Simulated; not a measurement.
# Band structure of 1T-MgBr₂ 3 layers

1T-MgBr₂ 3 layers; a = 3.821 Å in the plane. These bands were taken from a PBE calculation by the program (a plane-wave cutoff of 420 eV and 12 × 12 × 1 k-points). Zero is the top of the valence band.

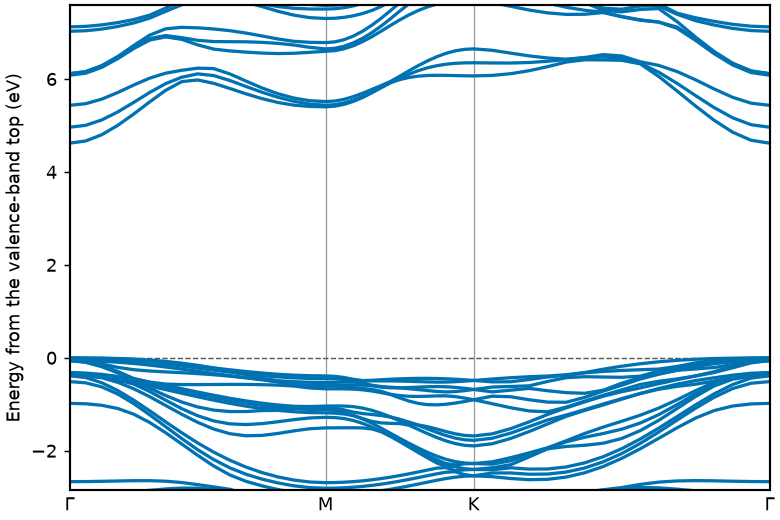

**Where on the path does the valence band peak?** At Γ.

**Where is the bottom of the conduction band?** At Γ.

**Is the gap on this path direct, and how large is it?** Direct, 4.62 eV.

Gaps from PBE tend to fall short of measured ones, often by a third or more. Spin–orbit coupling isn't included.

Measured cost: 41 s on 4 threads of Intel Xeon at 2.50GHz (Skylake/Cascade Lake), shared host (SCF, bands and DOS, PBE-D3(BJ), MgBr2, 9 atoms, k-mesh 12×12×1, cutoff 420 eV).
